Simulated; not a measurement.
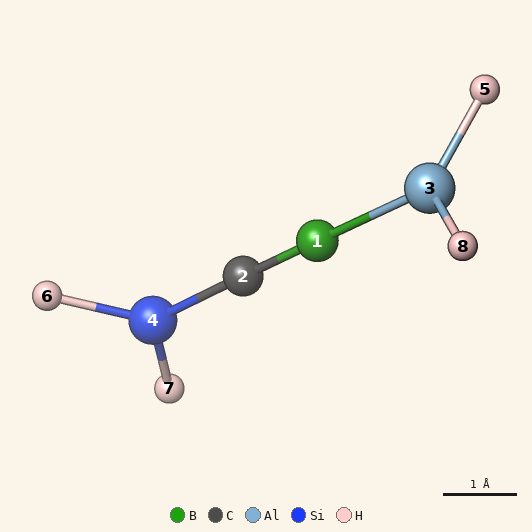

Orthographic view. Atoms fade into the background with distance from the viewer. The computed structure is the end point of a PBE-D4/def2-SVP optimisation. No frequency run is at hand to confirm it as a minimum.

Write the connection table.

B1: C2, Al3
C2: B1, Si4
Al3: B1, H5, H8
Si4: C2, H6, H7
H5: Al3
H6: Si4
H7: Si4
H8: Al3

The calculation behind this (8 atoms in its input) needed 23 s on 2 threads of Intel Xeon 6975P-C. The host was shared, so the time is rough. The program was a development build.
